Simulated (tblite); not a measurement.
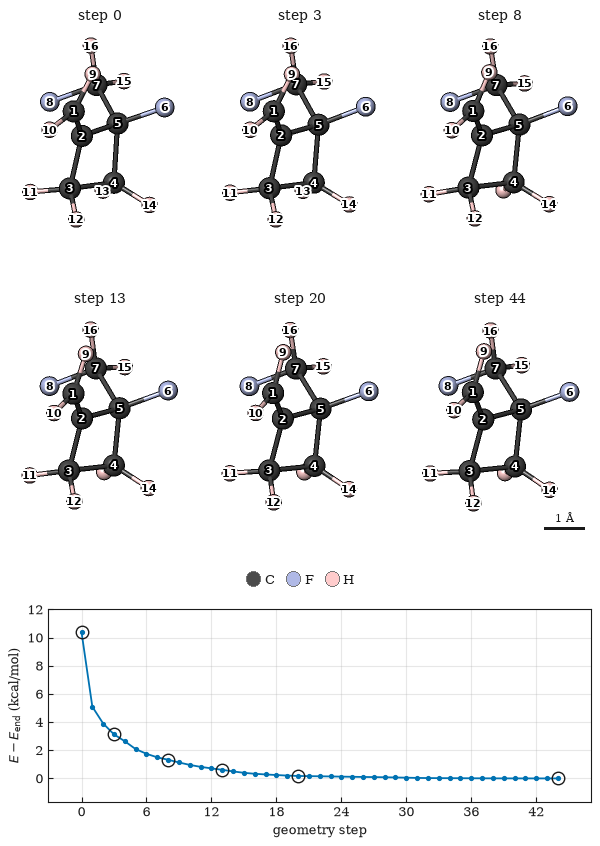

Frames of a relaxation of C$_{6}$H$_{8}$F$_{2}$ (charge +1, multiplicity 2), marked on the history of the run. The picture is a ball-and-stick view, seen from a free direction.

Computed with GFN2-xTB geometry optimisation, gas phase (tblite). 

> What happens along the run?

The largest move after the best rigid fit is that of H9, 0.32 Å. Largest moves by element: H 0.32 Å, F 0.18 Å, C 0.12 Å. Near-neighbour distances that change, for instance: C1–C2 1.426 → 1.327 Å, C2–C5 1.462 → 1.530 Å, C2–C3 1.441 → 1.490 Å, C5–C7 1.517 → 1.562 Å. Bond angles that change, for instance: C1–C2–C3 130.4° → 138.8°, C2–C5–C7 115.4° → 108.5°, C3–C2–C5 95.7° → 89.2°. Over 44 geometry steps the energy falls by 10.4 kcal/mol. From step 0 to 3: C2 moves most (0.08 Å), energy −7.27 kcal/mol. From step 3 to 8: F6 moves most (0.09 Å), energy −1.80 kcal/mol. From step 8 to 13: H9 moves most (0.10 Å), energy −0.71 kcal/mol. From step 13 to 20: H9 moves most (0.09 Å), energy −0.44 kcal/mol. From step 20 to 44: H10 moves most (0.09 Å), energy −0.18 kcal/mol.

```csv
step,"E − E(0), kcal/mol"
0,0.00
1,-5.30
2,-6.49
3,-7.27
4,-7.76
5,-8.31
6,-8.64
7,-8.90
8,-9.07
9,-9.26
10,-9.43
12,-9.68
14,-9.90
15,-10.00
17,-10.11
19,-10.19
21,-10.23
23,-10.25
24,-10.27
26,-10.29
28,-10.31
30,-10.34
31,-10.36
33,-10.37
35,-10.38
37,-10.39
39,-10.39
40,-10.39
42,-10.39
44,-10.39
```

Timing: the GFN2-xTB geometry optimisation behind this (16 atoms in its input) took 0.21 s of wall time on one thread of Arm Neoverse V2, with a peak memory of 0.18 GiB. The host was shared, so the time is rough.
